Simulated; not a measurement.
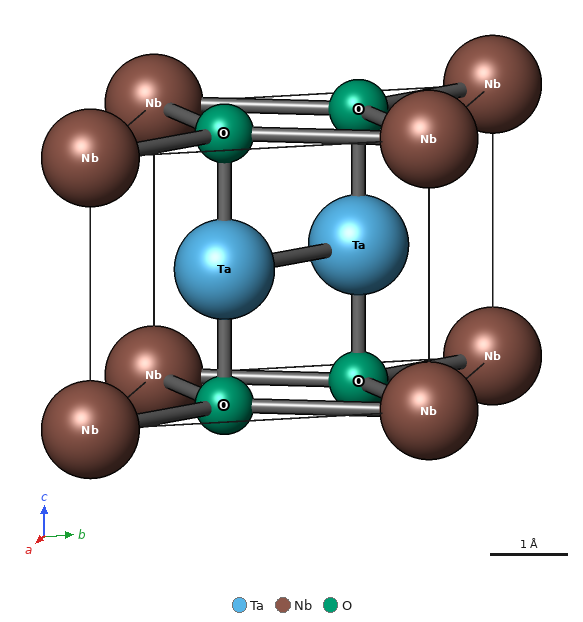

**Figure 1.** The structure as given in the input (ball-and-stick view of the cell of the calculation, seen slightly off an axis).

## Ta₂NbO₂: single-point calculation

Ta₂NbO₂ (P6/mmm, 5 atoms in the cell), computed with DFT PBE, scalar-relativistic, plane waves, PAW, spin-polarised.

The structure was made by a generator, so it may or may not be a known phase.

### Input
```yaml
crystal:
  lattice:
    - [4.69210916, 0.0, 0.0]
    - [-2.34605458, 4.06348573, 0.0]
    - [0.0, 0.0, 3.58577359]
  atoms:
    - { symbol: Ta, position: [0.33333333, 0.66666667, 0.5], spin: 1.0 }
    - { symbol: Ta, position: [0.66666667, 0.33333333, 0.5], spin: 1.0 }
    - { symbol: Nb, position: [0.0, 0.0, 0.0] }
    - { symbol: O, position: [0.33333333, 0.66666667, 0.0] }
    - { symbol: O, position: [0.66666667, 0.33333333, 0.0] }
basis:
  ecutwfc: 420
kpoints:
  mp_grid: { grid: [6, 6, 6] }
hamiltonian:
  xc: pbe
scf:
  occupations: { method: gaussian, width: 0.1 }
  lower_state_search: "off"
output:
  forces: true
  stress: true
  eigenvalues: true
  populations: true
magnetization:
  spin_polarized: true
```

Machine: 1 thread of Intel Xeon @ 3.00GHz (Skylake/Cascade Lake), 12 GiB of memory available, shared host.

Run as:
```bash
dft run input.yaml --threads 1 --pin off --max-ram 2560MiB --backend cpu --events-out ev --progress --plain --runs-dir out
```

### Log
```
Engine: dft, x86_64-unknown-linux-gnu
Pseudopotentials: kind: paw
Pseudopotential: Ta, paw, valence charge 13, recommended cutoff 420 eV (normal), Ta.paw
Pseudopotential: Nb, paw, valence charge 13, recommended cutoff 420 eV (normal), Nb.paw
Pseudopotential: O, paw, valence charge 6, recommended cutoff 420 eV (normal), O.paw
Functional definition: PBE
  parameter kappa = 0.804
  parameter beta = 0.06672455060314922
  exchange = pbe_x(kappa = kappa, mu = beta*pi^2/3)
  correlation = pbe_c(beta = beta)
Crystal: 5 atoms, lattice volume = 68.368 Å³
Basis set: ecut = 420 eV, 1325 PW (Γ), exchange–correlation on 64×64×48 points (8 copies of the dense FFT grid, shifted against one another)
Bands: 32, of which v1, the nominal top of the filled ones, is band 26 counted from 1 (25 counted from 0)
Symmetry: 24 space group operations
Space group: P6/mmm (ITA 191), of the structure as read, at distance tolerance 4.1e-5 Å
Magnetic group: BNS 191.233 (UNI 1463), of the structure as read, at distance tolerance 4.1e-5 Å
k-points: 28 of 216
Non-local potential: Ta, projectors of the file, l = 0: 3, l = 1: 2, l = 2: 2, l = 3: 1
Non-local potential: Nb, projectors of the file, l = 0: 3, l = 1: 2, l = 2: 2, l = 3: 1
Non-local potential: O, projectors of the file, l = 0: 2, l = 1: 2, l = 2: 1
PAW form: soft (Blöchl's): semilocal exchange-correlation on the pseudo side does not see the compensation charge
PAW one-centre angular grid: Ta, 590 points (default); XC on 64 Gauss nodes
PAW one-centre angular grid: Nb, 590 points (default); XC on 64 Gauss nodes
PAW one-centre angular grid: O, 110 points (default); XC on 64 Gauss nodes
Initial density: superposition of atomic densities (chi_scale 0.1, normalization cell, long waves kept (reshape's long-wave potential 0.01 eV rms))
Starting moments: Σ|m| = 2 μB on 2 of 5 sites
Initial wavefunctions: pseudopotential atomic-orbital guess
Functional: x = pbe(κ = 0.804, μ = 0.2195149727645171), c = pbe(β = 0.06672455060314922)
SCF iter   1: F=—  HF=-25552.802180 eV  |F-HF|=—  |Δ(HF+E_count)|=         —  Δρ=8.32e-2 (↑6.23e-2 ↓8.32e-2)  dr2=2.36e1  dr2_m=5.79e-1  M=0.299 μB ∫|m|=0.407 μB  β_m=0.30  ethr=3.10e-3  ⟨swp⟩=5.4  Hψ=7379  notcnv=0
preconditioner: auto → Kerker (q_TF=auto, 2.598 Å⁻¹)  [metal: Δε(μ)=0.029 eV  Ē_g=8.500 eV  σ=0.100 eV  W_gap=0.16  n_scr=20 (ndim 8)  ℏωp=23.3 eV  f_vac=0.000  D(μ)=1.61/eV (n_scr^D=8)]
spin=Collinear: Kerker preconditioning applied to the charge; magnetization (m = ρ↑ − ρ↓) channel mixes plain (no charge-response kernel on spin).
SCF iter   2: F=—  HF=-25549.859599 eV  |F-HF|=—  |Δ(HF+E_count)|=    2.94e0  Δρ=4.81e-2 (↑3.58e-2 ↓4.81e-2)  dr2=7.12e0  dr2_m=2.99e-1  M=0.246 μB ∫|m|=0.327 μB  β_m=0.30  ethr=3.10e-3  ⟨swp⟩=2.6  Hψ=3302  notcnv=0  defer=96
SCF iter   3: F=—  HF=-25548.857556 eV  |F-HF|=—  |Δ(HF+E_count)|=    1.00e0  Δρ=2.66e-2 (↑2.66e-2 ↓2.24e-2)  dr2=1.90e0  dr2_m=1.45e-1  M=0.269 μB ∫|m|=0.367 μB  β_m=0.30  ethr=3.10e-3  ⟨swp⟩=2.8  Hψ=3159  notcnv=0  defer=95
SCF iter   4: F=—  HF=-25548.742463 eV  |F-HF|=—  |Δ(HF+E_count)|=   1.15e-1  Δρ=2.10e-2 (↑1.60e-2 ↓2.10e-2)  dr2=1.48e0  dr2_m=7.49e-2  M=0.249 μB ∫|m|=0.326 μB  β_m=0.30  ethr=3.10e-3  ⟨swp⟩=2.4  Hψ=2505  notcnv=0  defer=60
SCF iter   5: F=—  HF=-25548.437476 eV  |F-HF|=—  |Δ(HF+E_count)|=   3.05e-1  Δρ=1.05e-2 (↑1.05e-2 ↓1.03e-2)  dr2=6.01e-2  dr2_m=3.93e-2  M=0.240 μB ∫|m|=0.295 μB  β_m=0.30  ethr=2.90e-3  ⟨swp⟩=2.1  Hψ=2537  notcnv=0  defer=56
SCF iter   6: F=—  HF=-25548.440934 eV  |F-HF|=—  |Δ(HF+E_count)|=   3.46e-3  Δρ=6.80e-3 (↑6.80e-3 ↓6.57e-3)  dr2=2.30e-2  dr2_m=2.16e-2  M=0.207 μB ∫|m|=0.261 μB  β_m=0.30  ethr=1.18e-4  ⟨swp⟩=1.4  Hψ=2255  notcnv=0  defer=47
SCF iter   7: F=—  HF=-25548.441494 eV  |F-HF|=—  |Δ(HF+E_count)|=   5.60e-4  Δρ=5.03e-3 (↑5.03e-3 ↓4.17e-3)  dr2=6.91e-3  dr2_m=1.23e-2  M=0.177 μB ∫|m|=0.226 μB  β_m=0.30  ethr=4.50e-5  ⟨swp⟩=2.0  Hψ=2545  notcnv=0  defer=47
Mixer restart at iter 7: flushing history
spin-set hold released at iteration 7 (site moments contracting): the magnetisation degrees of freedom join the quasi-Newton model from the next iteration; the mixer history was flushed
SCF iter   8: F=—  HF=-25548.443663 eV  |F-HF|=—  |Δ(HF+E_count)|=   2.17e-3  Δρ=3.53e-3 (↑3.53e-3 ↓3.30e-3)  dr2=8.30e-4  dr2_m=6.97e-3  M=0.159 μB ∫|m|=0.202 μB  β_m=0.64  ethr=1.36e-5  ⟨swp⟩=1.5  Hψ=1796  notcnv=0  defer=47
SCF iter   9: F=—  HF=-25548.448033 eV  |F-HF|=—  |Δ(HF+E_count)|=   4.37e-3  Δρ=1.67e-3 (↑1.67e-3 ↓9.02e-4)  dr2=5.35e-3  dr2_m=6.73e-4  M=0.097 μB ∫|m|=0.128 μB  β_m=0.60  ethr=1.63e-6  ⟨swp⟩=2.0  Hψ=3068  notcnv=0  defer=47
SCF iter  10: F=—  HF=-25548.448280 eV  |F-HF|=—  |Δ(HF+E_count)|=   2.47e-4  Δρ=4.95e-4 (↑4.74e-4 ↓4.95e-4)  dr2=1.02e-5  dr2_m=1.45e-4  M=0.070 μB ∫|m|=0.092 μB  β_m=0.80  ethr=1.63e-6  ⟨swp⟩=2.0  Hψ=2217  notcnv=0  defer=47
SCF iter  11: F=—  HF=-25548.448816 eV  |F-HF|=—  |Δ(HF+E_count)|=   5.36e-4  Δρ=2.59e-4 (↑2.59e-4 ↓2.11e-4)  dr2=2.71e-5  dr2_m=2.69e-5  M=0.031 μB ∫|m|=0.042 μB  β_m=0.86  ethr=2.01e-8  ⟨swp⟩=3.0  Hψ=3831  notcnv=0  defer=48
SCF iter  12: F=—  HF=-25548.447335 eV  |F-HF|=—  |Δ(HF+E_count)|=   1.48e-3  Δρ=1.04e-4 (↑1.01e-4 ↓1.04e-4)  dr2=7.70e-6  dr2_m=4.20e-6  M=0.010 μB ∫|m|=0.015 μB  β_m=0.91  ethr=2.01e-8  ⟨swp⟩=3.0  Hψ=3735  notcnv=0  defer=48
SCF iter  13: F=—  HF=-25548.447351 eV  |F-HF|=—  |Δ(HF+E_count)|=   1.59e-5  Δρ=4.18e-5 (↑2.99e-5 ↓4.18e-5)  dr2=8.28e-7  dr2_m=6.84e-7  M=0.003 μB ∫|m|=0.005 μB  β_m=0.96  ethr=1.51e-8  ⟨swp⟩=2.1  Hψ=2932  notcnv=0  defer=48
iter 14 did not close the SCF: its close was put off for a magnetic moment that had not settled (scf_convergence_deferred on its scf_iter line)
SCF iter  14: F=-25548.447353 eV  HF=-25548.447353 eV  |F-HF|=5.82e-10  |Δ(HF+E_count)|=   2.59e-6  Δρ=6.99e-6 (↑5.59e-6 ↓6.99e-6)  dr2=3.09e-8  dr2_m=1.24e-8  M=-0.000 μB ∫|m|=0.001 μB  β_m=0.98  ethr=1.96e-10  ⟨swp⟩=8.3  Hψ=8957  notcnv=0
iter 15 did not close the SCF: its close was put off for a magnetic moment that had not settled (scf_convergence_deferred on its scf_iter line)
SCF iter  15: F=-25548.447353 eV  HF=-25548.447353 eV  |F-HF|=7.97e-10  |Δ(HF+E_count)|=   2.49e-8  Δρ=2.21e-6 (↑2.21e-6 ↓1.84e-6)  dr2=2.33e-9  dr2_m=2.11e-9  M=-0.000 μB ∫|m|=0.000 μB  β_m=0.99  ethr=6.06e-11  ⟨swp⟩=2.0  Hψ=5821  notcnv=0
iter 16 did not close the SCF: its close was put off for a magnetic moment that had not settled (scf_convergence_deferred on its scf_iter line)
SCF iter  16: F=-25548.447353 eV  HF=-25548.447353 eV  |F-HF|=6.22e-10  |Δ(HF+E_count)|=   4.47e-9  Δρ=1.26e-6 (↑1.06e-6 ↓1.26e-6)  dr2=2.03e-10  dr2_m=7.96e-10  M=-0.000 μB ∫|m|=0.000 μB  β_m=0.99  ethr=4.56e-12  ⟨swp⟩=1.0  Hψ=4949  notcnv=0
iter 17 did not close the SCF: its close was put off for a magnetic moment that had not settled (scf_convergence_deferred on its scf_iter line)
SCF iter  17: F=-25548.447353 eV  HF=-25548.447353 eV  |F-HF|=3.27e-11  |Δ(HF+E_count)|=   2.03e-9  Δρ=7.88e-7 (↑7.88e-7 ↓5.64e-7)  dr2=2.64e-10  dr2_m=2.64e-10  M=-0.000 μB ∫|m|=0.000 μB  β_m=1.00  ethr=1.00e-12  ⟨swp⟩=1.0  Hψ=5105  notcnv=0
SCF iter  18: F=-25548.447353 eV  HF=-25548.447353 eV  |F-HF|=1.46e-11  |Δ(HF+E_count)|=  9.82e-10  Δρ=1.95e-7 (↑1.78e-7 ↓1.95e-7)  dr2=2.14e-11  dr2_m=1.81e-11  M=-0.000 μB ∫|m|=0.000 μB  ethr=1.00e-12  ⟨swp⟩=1.0  Hψ=5100  notcnv=0
WARN: the starting moments were not kept: the SCF closed with an absolute magnetisation of 3.1e-5 μB, where they sum to 2 μB in size (2 sites). That is at most 0.1 of that sum. Measured as dr2_m measures the in/out step, that magnetisation stands 1.6e-10 eV from none, at or under the dr2_threshold of 1.0e-7 eV: it is no larger than a step whose dr2_m would equal this threshold. The system may hold no moment; this SCF shows only that its start led to no more than that. To try another start: raise the starting moments (crystal.atoms[].spin, magnetization.per_species, magnetization.initial_magnetization, or on a non-collinear deck that types none of these the spinor_matrix: blocks that start its atoms; where the total moment is fixed, keep their sum and leave initial_magnetization as it is; typed ones take the place of any that the run laid by itself, positive ones on a crystal's lanthanoids without a Hubbard term where scf.initial_density.shell_occupations: [] is typed) or, if the notice of its spin-set hold's release reads "site moments contracting" or "site moments show no strong build", lengthen the hold (scf.mixing.spin_hold: { on: { confirm: 4 } }). Each may lead to a state that holds a moment. A second SCF, from the converged charge density, with the starting moments and any scf.initial_density.shell_occupations laid on it anew, would have followed, and was not run: the deck does not ask for one (magnetization.retry_lost_moments is false, the default). To let it run, set magnetization.retry_lost_moments: true and run the deck again, where that key's refused combinations let it; where memory then withholds it, that run's warning says so.
SCF 1 converged in 18 iterations: F = -25548.447353 eV  dr2 = 2.14e-11
  greatest PAW one-centre occupation: 0.999 electrons in one spin orbital (limit 2), on the Ta atom at site 1 (counted from 0), in its partial waves of l = 0
```

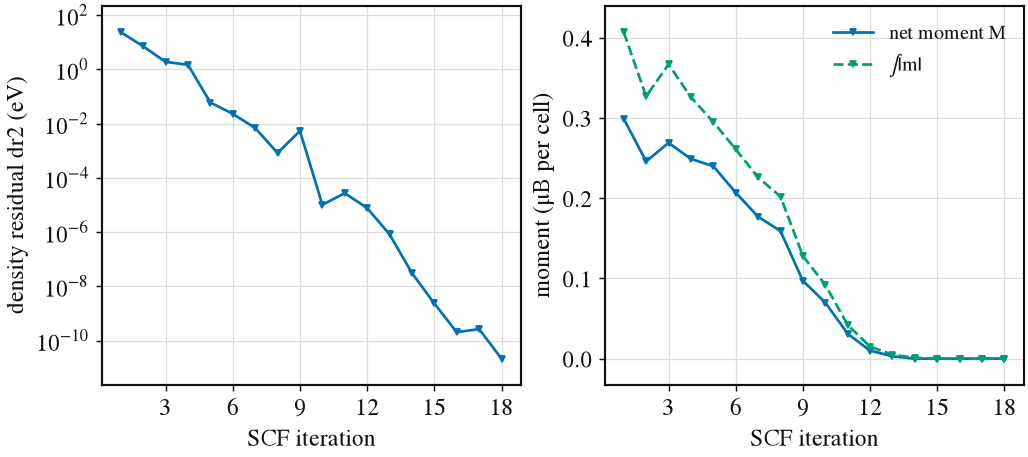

**Figure 2.** Convergence of the self-consistent field: density residual dr2 and magnetic moment against the SCF iteration. The residual falls unevenly and jumps up by a factor of two or more 2 times on the way down. The net moment goes from 0.3 to 0.0 μB per cell, and ∫|m| falls to zero.

```
SCF converged after 18 iterations
Magnetization: -0.0000 μB (25.5000 up, 25.5000 down)
Absolute magnetization: 0.0000 μB (∫|ρ↑−ρ↓|, with the PAW one-centre terms)
Spin contamination: 0.0000 ħ² per cell (⟨S²⟩ above its minimum at these occupations)
Per-site moments (μB) at R_I (Å): [(3.2016256279315737e-7, 0.7395658029375001), (3.2016256285472507e-7, 0.7395658029375001), (-1.9410761973401786e-5, 1.1174585757348285), (-1.1000335781510419e-7, 0.7395658029375001), (-1.1000335774951053e-7, 0.7395658029375001)]
Free energy (F): -25548.447353 eV
Harris-Foulkes:  -25548.447353 eV  (|F-HF|=1.46e-11)
Internal energy: -25548.424901 eV  (E = F + TS)
E sigma→0 (E₀):  -25548.436127 eV
Entropy (-TS):   -0.022452 eV (-4.490 meV/atom)
Fermi energy:    17.455587 eV
--- Per-component energies (eV) ---
  E_band       = -292.377548
  E_kinetic    = 1494.884314
  E_local      = -2646.271367  (includes V_loc(G=0)·N_el)
  E_nonlocal   = 254.295238
  E_hartree    = 913.549724
  E_xc         = -761.689720
  E_vxc        = -811.565557  (∫ρ·V_xc dr)
  E_paw        = -20188.367153  (= ΣΔE_a)
  E_vpaw       = -410.825230  (= ΣTr[D̂ρ^β])
  E_aug_tail   = 0.005550  (compensation charges beyond the density's cutoff)
  E_ewald      = -4614.831487
  E_smearing   = -0.022452  (= −TS)
  E_closure    = -0.000000  (closes the sum)
  Σ components = -25548.447353   (vs F -25548.447353, Δ=0.00e0)
--- Forces (eV/Å), atoms counted from 1 ---
  atom   1  Ta    -0.00000000     0.00000000     0.00000000
  atom   2  Ta     0.00000000    -0.00000000     0.00000000
  atom   3  Nb     0.00000000    -0.00000000     0.00000000
  atom   4  O     -0.00000000    -0.00000000     0.00000000
  atom   5  O      0.00000000     0.00000000     0.00000000
  max |Σ_I F_I| component: 9.25e-18 eV/Å
--- Stress (GPa, compression-positive) ---
        5.125039       0.000000       0.000000
        0.000000       5.125039       0.000000
        0.000000       0.000000     121.075816
  P = ⅓ Tr σ = 43.7753 GPa (437.753 kbar)
--- Band table (eV; the first three rows and the last of 56) ---
  k-point 0 ↑: bands = ["-50.2619", "-50.1131", "-38.5337", "-17.7596", "-17.5324", "-17.2171", "-17.2171", "-16.3698", "-16.3698", "-14.7102", "-14.7102", "-14.2034", "-5.0183", "-4.1709", "9.8291", "9.8291", "11.1672", "11.9060", "11.9060", "13.1884", "13.6534", "16.6485", "16.6485", "16.7135", "16.7135", "16.7951", "16.7951", "16.8890", "17.9319", "17.9319", "18.3793", "18.3793"]
  k-point 1 ↑: bands = ["-50.2611", "-50.1124", "-38.5323", "-17.8842", "-17.6432", "-17.2106", "-17.2106", "-16.3613", "-16.3613", "-14.7125", "-14.7125", "-14.2299", "-4.4083", "-3.5827", "9.3559", "9.3559", "11.4353", "11.5587", "11.5587", "11.6271", "12.0973", "15.5262", "15.5262", "17.2156", "17.3243", "17.3243", "18.2957", "18.2957", "18.4236", "18.4236", "18.4317", "18.4317"]
  k-point 2 ↑: bands = ["-50.2595", "-50.1111", "-38.5297", "-18.1182", "-17.8528", "-17.1975", "-17.1975", "-16.3440", "-16.3440", "-14.7171", "-14.7171", "-14.2819", "-2.9777", "-2.1938", "8.6106", "8.6106", "8.7762", "9.2817", "10.9668", "10.9668", "12.0767", "14.7881", "14.7881", "17.7042", "17.7343", "17.7343", "18.5081", "18.5081", "19.9565", "20.1147", "20.1147", "20.1367"]
  k-point 27 ↓: bands = ["-50.1850", "-50.1850", "-38.5280", "-18.1003", "-18.1003", "-17.3091", "-16.7697", "-16.7697", "-16.2148", "-14.7145", "-14.7145", "-14.2918", "-1.6847", "-1.6847", "7.5538", "7.5538", "7.8931", "9.6093", "9.6093", "11.2895", "14.3214", "14.3214", "14.5657", "16.7679", "16.7679", "17.1814", "17.1814", "18.8802", "19.0302", "20.2073", "21.5943", "21.5943"]
--- Löwdin populations: 5 sites ---
  site symbol       q [e]    m [muB]
     0     Ta     12.5559     0.0000
     1     Ta     12.5559     0.0000
     2     Nb     12.6985    -0.0000
     3      O      6.4890    -0.0000
     4      O      6.4890    -0.0000
  spilling = 0.004153 (of n_electrons = 51.000000)
```

### File populations.tsv
```
# site	symbol	l	j	q_up	q_dn
# orbitals = lowdin
# n_electrons = 51.000000
# spilling = 0.004153
0	Ta	0_5S	-	0.971158	0.971158
0	Ta	0_6S	-	0.387908	0.387907
0	Ta	1_5P	-	2.986785	2.986785
0	Ta	2_5D	-	1.932089	1.932088
1	Ta	0_5S	-	0.971158	0.971158
1	Ta	0_6S	-	0.387908	0.387907
1	Ta	1_5P	-	2.986785	2.986785
1	Ta	2_5D	-	1.932089	1.932088
2	Nb	0_4S	-	0.977953	0.977953
2	Nb	0_5S	-	0.282644	0.282644
2	Nb	1_4P	-	2.993697	2.993697
2	Nb	2_4D	-	2.094963	2.094990
3	O	0_2S	-	0.839967	0.839967
3	O	1_2P	-	2.404510	2.404510
4	O	0_2S	-	0.839967	0.839967
4	O	1_2P	-	2.404510	2.404510
```

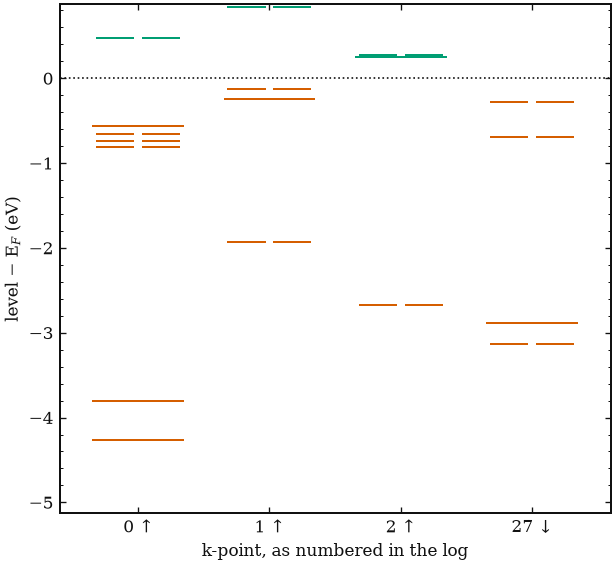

**Figure 3.** Kohn–Sham levels near the Fermi level (dotted) at the few k-points that the log prints; levels within 0.02 eV of each other stand side by side. The system is metallic on the full mesh.

### Summary

| quantity | value |
| --- | --- |
| outcome | converged |
| space group (tolerance 0.01 Å) | P6/mmm (191) |
| electrons treated | 51 |
| free energy | −25548.4474 eV |
| Fermi energy | 17.456 eV |
| gap on the k-point mesh | none (metallic) |
| net moment of the cell | 0.00 μB |
| integrated absolute moment | 0.00 μB |
| pressure | 43.78 GPa |
| largest force (length of the vector) | under 0.001 eV/Å |
| wall time | 12 s |
| peak memory | 0.45 GiB |

### Remarks

Warnings of the run: some starting moments were not kept. Spin–orbit coupling is left out, which matters for Ta.
